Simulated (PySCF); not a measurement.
## A study: C3H9ClSn, SMILES `C[Sn](C)(C)Cl`

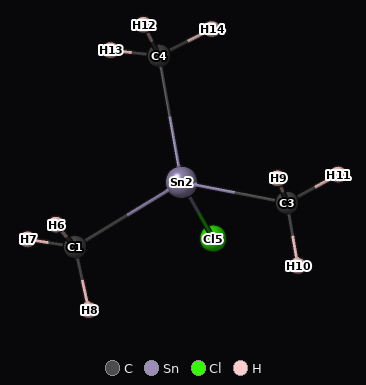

The molecule, with its atoms numbered as below. No frequency check shows the geometry to be a minimum.

Cartesian coordinates (Å):

```
C1       0.8197    1.6507    1.3457
Sn2      0.2484   -0.0003    0.0009
C3       0.8122   -1.9921    0.7614
C4       0.8356    0.3362   -2.0970
Cl5     -2.0853    0.0036   -0.0086
H6       1.8988    1.7226    1.4117
H7       0.4201    2.5833    0.9651
H8       0.4009    1.4706    2.3362
H9       1.8910   -2.0854    0.8008
H10      0.4134   -2.1261    1.7576
H11      0.4091   -2.7572    0.1083
H12      1.9154    0.3519   -2.1850
H13      0.4396    1.2829   -2.4378
H14      0.4361   -0.4577   -2.7171
```

## 1. Bonding charge

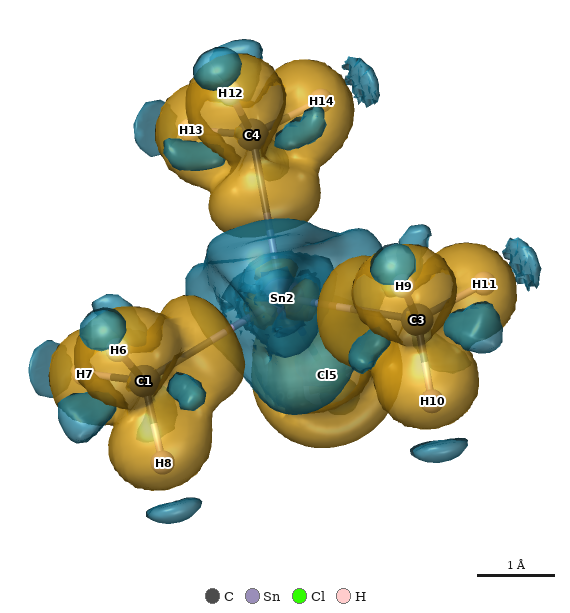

Deformation density (molecule less spherical, spin-averaged free atoms at the same positions), surfaces at ±0.04 e/Å³; yellow: gain, teal: loss.

PySCF calculation, ωB97X/def2-TZVP, gas phase; geometry: GFN2-xTB. Core potentials replace the inner electrons of Sn; spin–orbit coupling isn't included.

> How much density has each bond gained at its critical point, relative to the free atoms?

C4–H13, C3–H10, C1–H7, C3–H11 and C4–H14: +0.72 e/Å³ at the bond critical point (bond length 1.08 Å, Mayer order 1.0). C1–H6, C3–H9 and C4–H12: +0.71 e/Å³ at the bond critical point (bond length 1.08 Å, Mayer order 1.0). C1–H8: +0.71 e/Å³ at the bond critical point (bond length 1.09 Å, Mayer order 1.0). C1–Sn2 and Sn2–C3: +0.17 e/Å³ at the bond critical point (bond length 2.21 Å, Mayer order 0.9). Sn2–C4: +0.17 e/Å³ at the bond critical point (bond length 2.20 Å, Mayer order 0.9). Sn2–Cl5: +0.06 e/Å³ at the bond critical point (bond length 2.33 Å, Mayer order 0.9). In all, 3.2 electrons gather in the regions of gain relative to the promolecule. A small or negative value marks a very polar bond, one between electron-rich atoms, whose free-atom densities already overlap strongly, a long bond to a heavier atom, or a closed-shell contact such as a hydrogen bond.

> Where do the Hirshfeld charges lie?

The highest Hirshfeld charge is on Sn2 (+0.58 e), the lowest on Cl5 (−0.25 e).

```
atom  charge (e)
  C1       −0.24
 Sn2       +0.58
  C3       −0.24
  C4       −0.24
 Cl5       −0.25
  H6       +0.04
  H7       +0.04
  H8       +0.04
  H9       +0.04
 H10       +0.04
 H11       +0.04
 H12       +0.04
 H13       +0.04
 H14       +0.04
```

## 2. Bond critical points

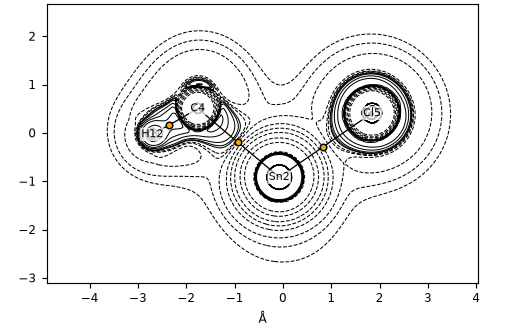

Negative Laplacian of the density (−∇²ρ) in the plane of Sn2, C4, Cl5 and H12 (solid lines positive, dashed lines negative, contours at ±0.02 to ±8 a.u.), with bond paths and bond critical points (dots).

> Sort the bonds in the plane by the sign of ∇²ρ at their critical points.

Concentrated (∇²ρ < 0): C4–H12 (−0.94 a.u.). Depleted (∇²ρ > 0): Sn2–C4 (+0.08 a.u., H = −0.038); Sn2–Cl5 (+0.19 a.u., H = −0.029).

> Where along C4–H12 does the critical point lie?

0.69 Å from C4 and 0.39 Å from H12.

## 3. Electrostatic potential

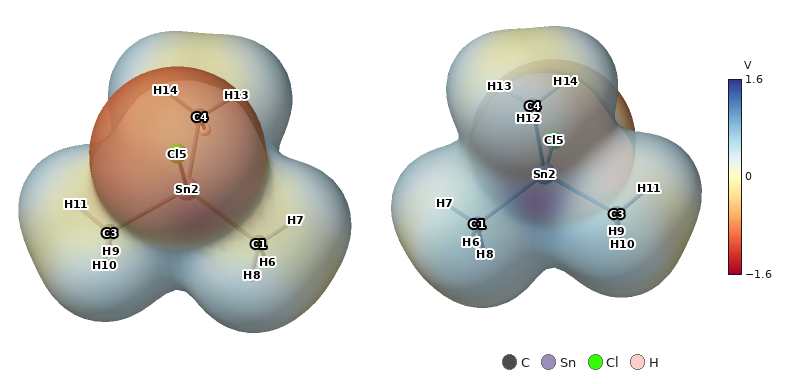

Electrostatic potential on the surface of electron density 0.001 a.u. (back view left, front view right).

> Where are the extremes of the potential on the surface?

Highest: 1.53 V, near Sn2 (2.17 Å), H6 (2.21 Å), H9 (2.31 Å) and H12 (2.34 Å). Further maxima include 0.72 V, about equally far (2.0 Å) from H8 and H10, and at like points elsewhere; 0.69 V, near H14 (1.85 Å) and H11 (1.97 Å). Lowest: −0.89 V, 2.1 Å from Cl5, and at like points elsewhere. Further minima include −0.04 V, near H7 (1.81 Å), H8 (1.93 Å), C1 (1.98 Å) and H6 (2.00 Å). The surface is sampled at points, so like sites can differ by a few per cent and only the strongest of them is named.

## 4. In an electric field

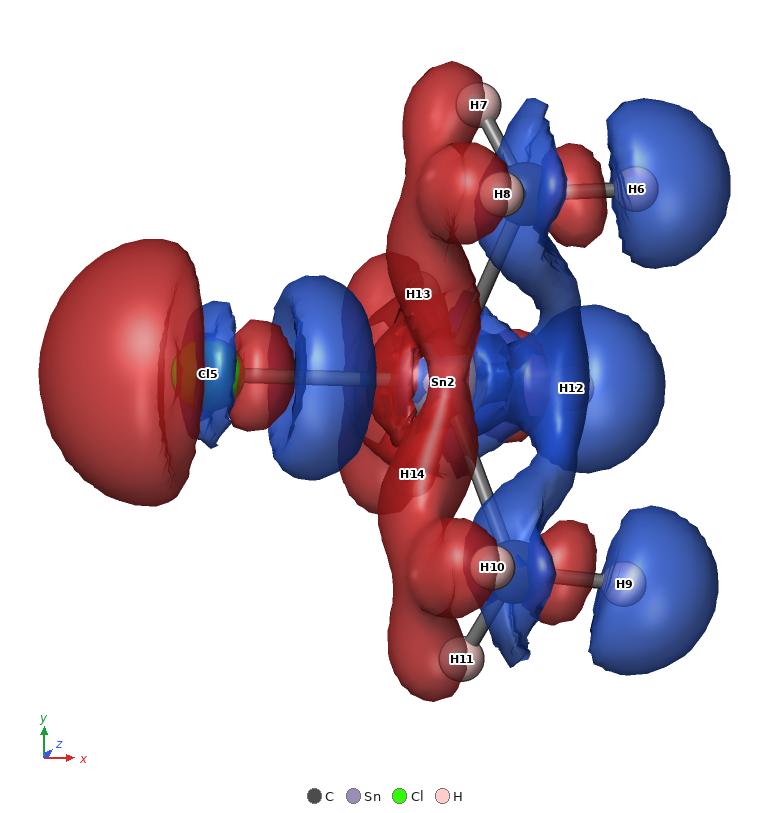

Change of the electron density in a uniform field of 0.21 V/Å, surfaces at ±0.0015 e/Å³ (red: gain, blue: loss).

Computed with PySCF, ωB97X/def2-TZVP, geometry: GFN2-xTB. Core potentials replace the inner electrons of Sn; spin–orbit coupling isn't included. A basis without diffuse functions makes polarisabilities too small.

> Along which Cartesian direction does the field point?

Along +x: electrons gather on the −x side, against the field.

> What dipole is induced, and what polarisability does it imply?

The induced dipole is 0.88 D (along the field); α along this axis, from the fields in both directions, is 87 bohr³ (12.9 Å³).

> Which atoms gain and lose the most charge?

Electrons gather most on Cl5 (Hirshfeld charge changes by −0.023 e) and leave H6, H9 and H12 alike most (+0.008 e); 0.077 electrons are displaced in all.

The PySCF runs shown took 38 s and 74 s on 1 thread of Intel(R) Xeon(R) Platinum 8375C CPU @ 2.90GHz (Ice Lake), with other jobs on the host.
